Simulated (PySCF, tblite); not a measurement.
# C₆H₁₂P+: geometry, infrared bands and NMR shifts

Wanted: the infrared bands and NMR shifts of C₆H₁₂P+ (`C1CC([PH+]2CC2)C1`), by calculation.

Computed with tblite 0.8.0 and PySCF 2.14.0, with density-fitted response routines of our own, on a single molecule in the gas phase. Atoms count from 0, in the outputs and in this text.

### 1 Starting geometry

19 atoms, charge 1, multiplicity 1; geometry from: force field or distance geometry start.

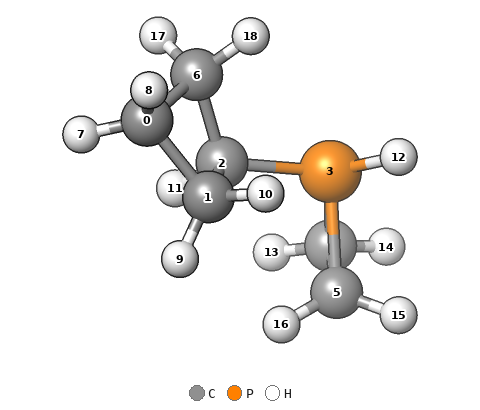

As it starts; carbon grey, phosphorus orange, hydrogen white, atoms numbered; sticks join atoms by distance.

### 2 Optimising the geometry with GFN2-xTB

Job settings and geometry (Å):

```
{"job": {"kind": "relax", "xc": "GFN2-xTB", "basis": "xTB"}, "charge": 1, "multiplicity": 1}
C      2.425400     0.042500    -0.510200
C      1.086200     0.786400    -0.788000
C      0.376200    -0.434200    -0.140400
P     -1.085900    -0.059700     0.901100
C     -2.545700    -0.707200     0.111800
C     -2.217300     0.612700    -0.475700
C      1.686600    -0.699500     0.617600
H      2.742800    -0.598400    -1.328700
H      3.261500     0.669600    -0.199700
H      0.860600     0.972800    -1.825700
H      0.976100     1.712100    -0.214200
H      0.149500    -1.225100    -0.873100
H     -1.035700     1.103900     1.705800
H     -2.416200    -1.584400    -0.524500
H     -3.446600    -0.768700     0.711600
H     -2.776600     1.481600    -0.142200
H     -1.752600     0.665100    -1.446800
H      1.954000    -1.760300     0.743100
H      1.747800    -0.199900     1.600900
```

Started as:

```bash
$ OMP_NUM_THREADS=1 python probes_run.py task.json out
```

The driver reads the jobs from task.json and runs them one after another.

Standard output:

```text
step      E/eV     max force
  0    -570.86892    1.814
  1    -570.98306    0.715
  2    -571.06017    0.595
  3    -571.09604    0.459
  4    -571.11131    0.357
  5    -571.12785    0.335
  6    -571.14499    0.380
  7    -571.16645    0.471
  8    -571.18903    0.366
  9    -571.21268    0.369
 10    -571.23477    0.359
 11    -571.25202    0.294
 12    -571.26368    0.228
 13    -571.27201    0.210
 14    -571.27875    0.185
 15    -571.28435    0.201
 16    -571.28930    0.165
 17    -571.29380    0.137
 18    -571.29790    0.173
 19    -571.30141    0.172
 20    -571.30428    0.147
 21    -571.30666    0.112
 22    -571.30885    0.129
 23    -571.31098    0.146
 24    -571.31330    0.137
 25    -571.31598    0.131
 26    -571.31891    0.173
 27    -571.32191    0.167
 28    -571.32489    0.125
 29    -571.32811    0.133
 30    -571.33204    0.156
 31    -571.33667    0.173
 32    -571.34121    0.145
 33    -571.34545    0.208
 34    -571.34963    0.211
 35    -571.35316    0.140
 36    -571.35581    0.129
 37    -571.35752    0.093
 38    -571.35862    0.070
 39    -571.35971    0.088
 40    -571.36125    0.111
 41    -571.36337    0.140
 42    -571.36551    0.124
 43    -571.36707    0.085
 44    -571.36803    0.075
 45    -571.36864    0.078
 46    -571.36921    0.062
 47    -571.36972    0.045
 48    -571.37017    0.056
 49    -571.37060    0.046
 50    -571.37104    0.046
 51    -571.37153    0.047
 52    -571.37204    0.055
 53    -571.37252    0.055
 54    -571.37296    0.048
 55    -571.37332    0.043
 56    -571.37362    0.040
 57    -571.37392    0.043
 58    -571.37431    0.047
 59    -571.37489    0.062
 60    -571.37569    0.075
 61    -571.37657    0.061
 62    -571.37724    0.042
 63    -571.37760    0.039
 64    -571.37785    0.035
 65    -571.37808    0.036
 66    -571.37829    0.031
 67    -571.37846    0.029
 68    -571.37858    0.025
 69    -571.37870    0.024
 70    -571.37887    0.032
 71    -571.37907    0.032
 72    -571.37926    0.028
 73    -571.37941    0.024
 74    -571.37953    0.033
 75    -571.37966    0.033
 76    -571.37981    0.027
 77    -571.37993    0.023
 78    -571.38002    0.026
 79    -571.38012    0.025
 80    -571.38023    0.022
 81    -571.38036    0.026
 82    -571.38051    0.031
 83    -571.38068    0.027
 84    -571.38084    0.030
 85    -571.38098    0.027
 86    -571.38111    0.023
 87    -571.38125    0.027
 88    -571.38143    0.030
 89    -571.38162    0.030
 90    -571.38183    0.031
 91    -571.38212    0.038
 92    -571.38256    0.049
 93    -571.38323    0.062
 94    -571.38381    0.108
 95    -571.38473    0.058
 96    -571.38541    0.055
 97    -571.38579    0.050
 98    -571.38612    0.045
 99    -571.38644    0.032
100    -571.38671    0.026
101    -571.38689    0.023
102    -571.38698    0.024
103    -571.38704    0.024
104    -571.38711    0.019
105    -571.38716    0.015
106    -571.38720    0.013
107    -571.38723    0.011
108    -571.38726    0.011
109    -571.38728    0.010
```

The steps of the relaxation: (not every step is listed)

```csv
step,energy from step 0 (eV),largest force (eV/Å)
0,0.0000,1.8142
1,-0.1141,0.7153
2,-0.1912,0.5952
3,-0.2271,0.4593
4,-0.2424,0.3574
5,-0.2589,0.3349
6,-0.2761,0.3799
7,-0.2975,0.4706
8,-0.3201,0.3665
17,-0.4249,0.1368
26,-0.4500,0.1728
35,-0.4842,0.1402
44,-0.4991,0.0747
53,-0.5036,0.0549
62,-0.5083,0.0424
71,-0.5101,0.0319
80,-0.5113,0.0222
89,-0.5127,0.0305
98,-0.5172,0.0450
104,-0.5182,0.0188
105,-0.5182,0.0149
106,-0.5183,0.0130
107,-0.5183,0.0106
108,-0.5183,0.0107
109,-0.5184,0.0100
```

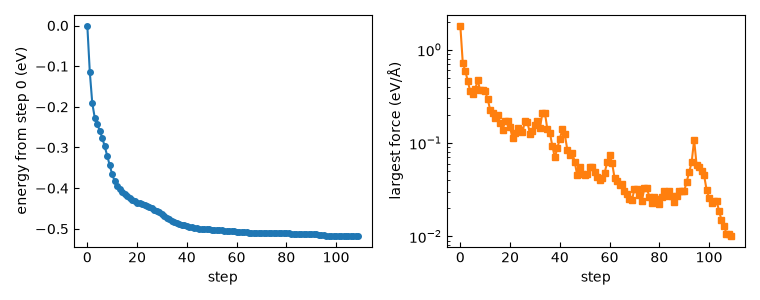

Energy and largest force along the relaxation.

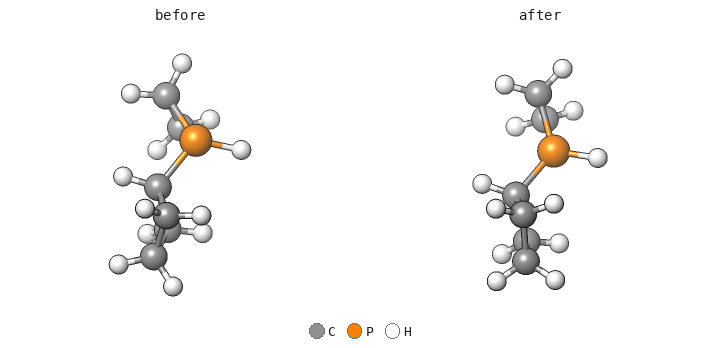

The geometry before (left) and after (right).

Close pairs (by a distance rule), those that changed most:

```csv
bond,before (Å),after (Å),change (Å)
P3–C5,1.905,1.796,-0.109
C4–C5,1.482,1.537,+0.055
P3–H12,1.416,1.374,-0.041
C0–C1,1.557,1.537,-0.020
P3–C4,1.781,1.798,+0.017
C6–H18,1.105,1.090,-0.015
C6–H17,1.101,1.087,-0.014
C1–C2,1.553,1.544,-0.009
```

The final coordinates are the input of the step that follows.

### 3 Vibrational analysis with GFN2-xTB

Job settings and geometry (Å):

```
{"job": {"kind": "ir", "xc": "GFN2-xTB", "basis": "xTB"}, "charge": 1, "multiplicity": 1}
C      2.575057     0.127200    -0.211383
C      1.394449     0.789129    -0.939105
C      0.473977    -0.344477    -0.437027
P     -1.038009     0.218448     0.418171
C     -2.608337    -0.656998     0.407917
C     -2.547708     0.597775    -0.477119
C      1.611250    -0.857311     0.470368
H      3.274655    -0.356453    -0.886690
H      3.127239     0.776282     0.461697
H      1.482399     0.861857    -2.019884
H      1.142734     1.772283    -0.542275
H      0.165756    -1.050908    -1.213076
H     -0.837749     1.019519     1.516708
H     -2.640444    -1.618512    -0.090467
H     -3.221895    -0.614987     1.299242
H     -3.130478     1.456450    -0.168688
H     -2.543301     0.446916    -1.549887
H      1.848390    -1.911588     0.355523
H      1.462210    -0.645374     1.528690
```

Standard output:

```text
mode    cm-1     km/mol
  1      33.5      0.31
  2      39.6      0.09
  3     105.9      0.31
  4     141.3      2.28
  5     271.3      1.38
  6     284.9      0.69
  7     515.5      0.51
  8     572.2      8.60
  9     710.7      5.41
 10     743.3     21.34
 11     760.5      8.27
 12     775.6     16.39
 13     784.8      2.29
 14     796.6      1.20
 15     808.8      1.53
 16     815.0      0.93
 17     915.7     56.32
 18     973.3      0.59
 19     978.6      2.77
 20    1013.7      1.19
 21    1029.7     12.22
 22    1038.4      1.25
 23    1043.0      3.95
 24    1053.6      1.92
 25    1084.7      2.33
 26    1098.3      0.01
 27    1106.0     22.96
 28    1167.1      3.08
 29    1168.3      1.78
 30    1179.2      0.39
 31    1199.3      0.31
 32    1238.0      0.33
 33    1252.4      4.37
 34    1257.4      4.89
 35    1358.7     17.50
 36    1385.5      5.99
 37    1455.8      9.26
 38    1456.9      1.64
 39    1479.7      3.67
 40    2417.8     42.37
 41    2927.5      2.64
 42    2994.3      9.42
 43    2996.0      9.26
 44    3033.8      0.58
 45    3037.6     11.46
 46    3040.1     12.79
 47    3043.4     16.80
 48    3048.4     11.75
 49    3052.4      8.92
 50    3055.9      0.64
 51    3068.2      6.15
```

The strongest bands and the atoms that carry them (share of the mass-weighted mode):

```csv
cm⁻¹,km/mol,atoms
743,21.3,H12 63 %
776,16.4,"C5 30 %, C4 28 %, P3 16 %, H15 11 %"
916,56.3,"H12 19 %, H14 16 %, H15 14 %, H13 14 %"
1106,23.0,"C5 32 %, C4 31 %"
1359,17.5,"H13 25 %, H14 25 %, H16 20 %, H15 20 %"
2418,42.4,H12 97 %
3040,12.8,"H13 61 %, H14 33 %"
3043,16.8,"H16 62 %, H15 31 %"
```

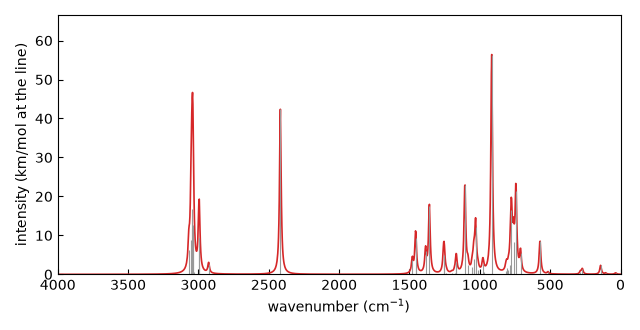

The infrared spectrum from these modes, unscaled. Lines are broadened to a width of 14 cm⁻¹ (Lorentzian).

### 4 Shielding tensors: PBE0/pcSseg-1

The job, as its differences from that of step 3:

```diff
@@ -1,2 +1,2 @@
-{"job": {"kind": "ir", "xc": "GFN2-xTB", "basis": "xTB"}, "charge": 1, "multiplicity": 1}
+{"job": {"kind": "nmr", "xc": "PBE0", "basis": "pcSseg-1"}, "charge": 1, "multiplicity": 1}
 C      2.575057     0.127200    -0.211383
```

With the program's defaults for keys left out, this is: GIAO PBE0/pcSseg-1 NMR shielding, non-relativistic, gas phase.

Standard output:

```text
coarse grid: 15584 points
cycle   1  E = -576.3478518590  dE =  1.215e+00  |g| = 4.092e-01  |ddm| = 3.868e+00
cycle   2  E = -576.3282155609  dE =  1.964e-02  |g| = 5.011e-01  |ddm| = 1.077e+00
cycle   3  E = -576.3938599370  dE = -6.564e-02  |g| = 3.815e-02  |ddm| = 5.838e-01
cycle   4  E = -576.3941276454  dE = -2.677e-04  |g| = 2.031e-02  |ddm| = 5.696e-02
cycle   5  E = -576.3942253230  dE = -9.768e-05  |g| = 7.223e-03  |ddm| = 2.439e-02
cycle   6  E = -576.3942381949  dE = -1.287e-05  |g| = 9.924e-04  |ddm| = 7.662e-03
cycle   7  E = -576.3942384390  dE = -2.441e-07  |g| = 2.492e-04  |ddm| = 1.247e-03
final grid: 143640 points
cycle   8  E = -576.4391927938  dE = -3.695e-05  |g| = 9.430e-03  |ddm| = 2.805e-02
cycle   9  E = -576.4391797070  dE =  1.309e-05  |g| = 1.195e-02  |ddm| = 1.776e-02
cycle  10  E = -576.4392156693  dE = -3.596e-05  |g| = 4.724e-04  |ddm| = 1.027e-02
cycle  11  E = -576.4392157235  dE = -5.421e-08  |g| = 1.700e-04  |ddm| = 8.638e-04
cycle  12  E = -576.4392157306  dE = -7.073e-09  |g| = 5.580e-05  |ddm| = 2.595e-04
cycle  13  E = -576.4392157312  dE = -6.597e-10  |g| = 2.177e-05  |ddm| = 7.237e-05
converged SCF energy = -576.4392157312

GIAO shielding tensors (ppm)
atom      isotropic    diamagn.    paramagn.     s11        s22        s33       span
  0 C      165.461     252.321     -86.860    148.725    164.764    182.893     34.168
  1 C      159.769     249.641     -89.872    140.074    153.613    185.621     45.547
  2 C      157.453     255.747     -98.295    143.897    154.586    173.875     29.977
  3 P      475.006     970.604    -495.598    306.967    331.244    786.807    479.840
  4 C      175.539     260.029     -84.491    144.993    180.335    201.288     56.294
  5 C      179.620     259.589     -79.969    148.630    182.261    207.969     59.339
  6 C      160.928     249.123     -88.195    142.983    155.010    184.791     41.807
  7 H       28.840      28.847      -0.006     25.515     25.836     35.171      9.656
  8 H       28.984      28.738       0.245     25.422     25.958     35.571     10.149
  9 H       28.595      29.925      -1.330     24.637     26.304     34.844     10.207
 10 H       29.043      30.999      -1.956     25.309     28.846     32.974      7.665
 11 H       28.796      33.090      -4.294     23.769     29.056     33.563      9.793
 12 H       27.659      29.511      -1.852     21.097     24.723     37.158     16.061
 13 H       29.232      31.021      -1.789     24.065     25.600     38.029     13.964
 14 H       29.206      29.023       0.183     24.006     24.236     39.377     15.371
 15 H       29.310      29.235       0.074     24.114     24.295     39.520     15.406
 16 H       29.425      31.234      -1.809     24.227     25.758     38.290     14.063
 17 H       28.588      29.593      -1.004     24.736     26.075     34.955     10.220
 18 H       29.082      30.730      -1.648     25.396     28.557     33.295      7.899
```

It took 24 s on 1 thread of Arm Neoverse V2, shared host; peak memory 0.84 GiB.

Shifts follow as δ = σ(reference) − σ, with reference shieldings (ppm) from runs at the same level and on the same kind of geometry: 1H TMS 31.72, 13C TMS 186.9, 31P H3PO4 318.4. The references are single molecules in the gas phase, so shifts against H2O, NH3, PH3, H3PO4 or CFCl3 are not on the usual liquid scales and can be off by tens of ppm. Atoms listed in one row are averaged.

```csv
atoms,environment,σ (ppm),δ (ppm)
C2,sp3 CH bonded to P,157.5,29.5
"C1, C6",sp3 CH2 in a ring,160.3,26.6
C0,sp3 CH2 in a ring,165.5,21.5
"C4, C5",three-membered-ring carbon,177.6,9.3
H12,"hydrogen on a phosphorus bonded to 3 C, in a 3-membered ring",27.66,4.06
"H9, H17",hydrogen on an sp3 CH2 in a ring,28.59,3.13
H11,hydrogen on an sp3 CH bonded to P,28.80,2.92
H7,hydrogen on an sp3 CH2 in a ring,28.84,2.88
H8,hydrogen on an sp3 CH2 in a ring,28.98,2.73
"H10, H18",hydrogen on an sp3 CH2 in a ring,29.06,2.65
"H14, H15",hydrogen on a three-membered-ring carbon,29.26,2.46
"H13, H16",hydrogen on a three-membered-ring carbon,29.33,2.39
P3,"phosphorus bonded to 3 C, H, in a 3-membered ring",475.0,-156.6
```

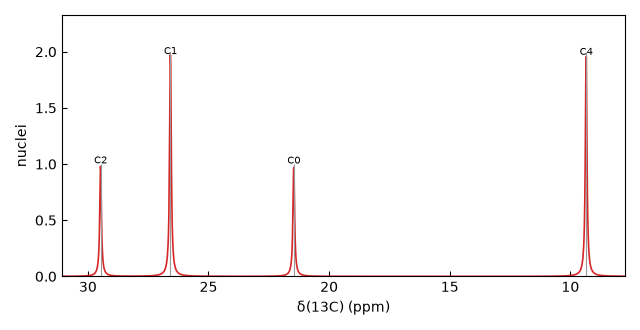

13C lines at the computed shifts, without couplings. Lines are broadened to a width of 0.08 ppm (Lorentzian).

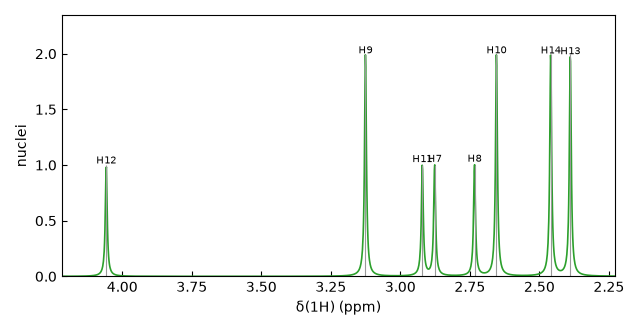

1H lines at the computed shifts, without couplings. Lines are broadened to a width of 0.01 ppm (Lorentzian).

Charges from the same density, by scheme (e):

```csv
atoms,Mulliken,IAO,Hirshfeld,ESP fit
C0,-0.21,-0.26,-0.05,0.12
"C1, C6",-0.15,-0.26,-0.05,-0.28
C2,-0.51,-0.30,-0.03,0.14
P3,0.50,0.92,0.44,0.03
"C4, C5",-0.33,-0.43,-0.06,-0.22
```

Mulliken charges:

C0 -0.21; C1 -0.15; C2 -0.51; P3 0.50; C4 -0.33; C5 -0.33; C6 -0.14; H7 0.16; H8 0.16; H9 0.17; H10 0.14; H11 0.20; H12 0.17; H13 0.21; H14 0.22; H15 0.22; H16 0.21; H17 0.17; H18 0.14

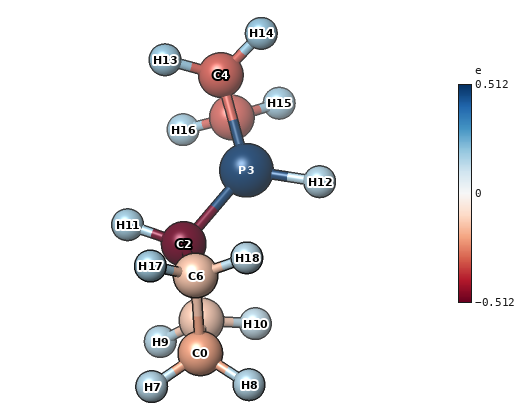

Mulliken charges, as colours on the atoms.

Mayer bond orders: C0–C1 1.04, C1–C2 0.96, C2–P3 0.94, P3–C4 0.99, C4–C5 0.91, C2–C6 0.96, C6–C0 1.04, C5–P3 0.99.

Ring of atoms C0, C1, C2, C6: NICS(0) 1.6, NICS(1) 0.5, NICS(1)zz 5.7 ppm (means of both faces).

Ring of atoms P3, C4, C5: NICS(0) -32.5, NICS(1) -8.4, NICS(1)zz -17.9 ppm (means of both faces).

In rings of three or four atoms NICS is ruled by the nearby σ bonds, so it says little on aromaticity.

### 5 Outcome

| quantity | value |
| --- | --- |
| strongest single infrared mode (GFN2-xTB) | 916 cm⁻¹, 56 km/mol |
| zero-point energy (GFN2-xTB) | 101.2 kcal/mol |
| 13C shifts against TMS (PBE0/pcSseg-1, means over atoms taken as alike) | 29.5, 26.6, 21.5, 9.3 ppm |
| 1H shifts against TMS (PBE0/pcSseg-1, means over atoms taken as alike) | 4.06, 3.13, 2.92, 2.88, 2.73, 2.65, 2.46, 2.39 ppm |
| 31P shifts against H3PO4 (PBE0/pcSseg-1) | -156.6 ppm |

What this shows: Relaxing lowered the energy by 0.518 eV in 109 steps; the close pair that moved most is P3–C5, from 1.905 to 1.796 Å. No mode is imaginary among the 51: a minimum at this level. The strongest single mode, at 916 cm⁻¹, has its largest shares on H12, H14, H15 and H13 (the list is cut at 4 atoms). GFN2-xTB is a fitted tight-binding method: band positions and strengths are rough. Its intensities can rank the bands wrongly. At PBE0/pcSseg-1: Shielding is most anisotropic at P3 (span 480 ppm, paramagnetic term -496 ppm).
